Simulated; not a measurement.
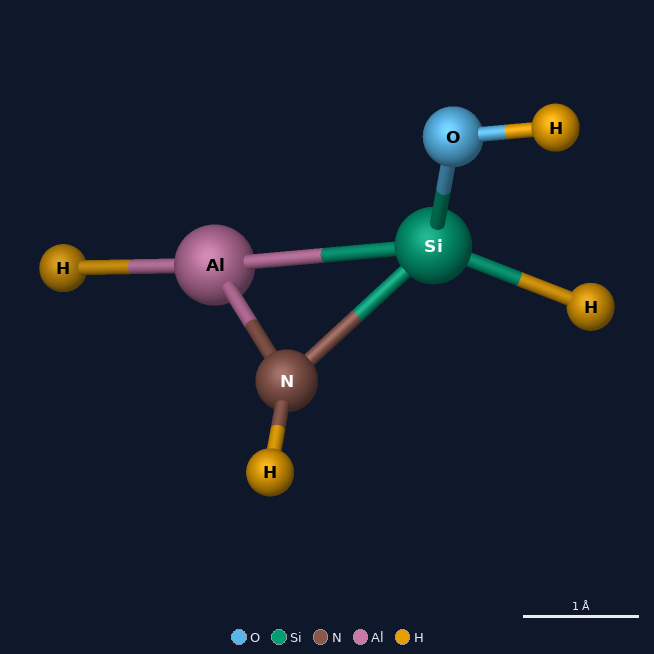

Starting geometry of the run.

The calculation was set up as follows.

```yaml
crystal:
  periodic: [false, false, false]
  atoms:
    - {symbol: O, position_ang: [-1.412777, -0.009614, 1.369228]}
    - {symbol: Si, position_ang: [-0.629634, -0.288701, -0.059932]}
    - {symbol: N, position_ang: [0.716265, 0.757200, -0.400334]}
    - {symbol: Al, position_ang: [1.600728, -0.793433, -0.279568]}
    - {symbol: H, position_ang: [-2.368319, 0.046363, 1.317847]}
    - {symbol: H, position_ang: [-1.709691, -0.324567, -1.094356]}
    - {symbol: H, position_ang: [0.767676, 1.755986, -0.545565]}
    - {symbol: H, position_ang: [3.127753, -1.200233, -0.363120]}
basis:
  gaussian: {orbitals: "6-31G*"}
hamiltonian: {xc: {name: revPBE}, dispersion: d3bjatm}
md: {timestep: 2 fs, n_steps: 30, ensemble: nve, temperature: 1500, initial_velocities: maxwell_boltzmann, seed: 396}
```

It was started with:

```sh
dft run in.yaml --threads 2 --pin off --events-out ev --progress --plain --max-ram 4352MiB
```

Result (its end):

```
mean field -18071.45020183 eV, -664.1135456484 hartree, gradient 1.1e-5 eV, S^2 0.000000; 1 other end points of the search recorded, 0 dependent functions left out
the calculation of the forces begins
reference -18071.45025679 eV, -664.1135476681 hartree; 23, 23 occupied and 53, 53 virtual orbitals, 901 factors
md step    30: t =    60.00 fs  T =   483.5 K  F+E_penalty+E_count = -18071.81139545 eV  E_kin = 0.375003 eV  conserved = -18071.43639212 eV  (32 SCF iters, 5 dispersion substeps)
Total energy: -18071.81145041 eV, -664.1268212887 hartree
Atom 0 at    -1.472817     0.043202     1.451516 Å, force     0.367200     0.464167    -2.649578 eV/Å
Atom 1 at    -0.737916    -0.233127    -0.167103 Å, force    -0.235745     0.899941     0.835683 eV/Å
Atom 2 at     0.692117     0.765863    -0.357457 Å, force     0.545398    -0.515212    -0.328292 eV/Å
Atom 3 at     1.721212    -0.889052    -0.247220 Å, force    -1.319632     1.900292    -0.298448 eV/Å
Atom 4 at    -1.347503    -0.784465     1.906086 Å, force     0.056226    -1.144838     0.925287 eV/Å
Atom 5 at    -1.935715    -0.247353    -1.311827 Å, force     1.235550    -0.008865     1.216355 eV/Å
Atom 6 at     0.923674     1.777254    -0.530311 Å, force    -0.593192    -1.007719     0.164176 eV/Å
Atom 7 at     3.257387    -0.415509    -0.530905 Å, force    -0.055805    -0.587766     0.134817 eV/Å
Dipole moment:     0.210687    -0.247315    -0.036120 e Å
```

The run converged.

Timing: the run behind this (8 atoms in its input) needed 34 s of wall time on 2 threads of Arm Neoverse V2. The host was shared, and the program was a development build.
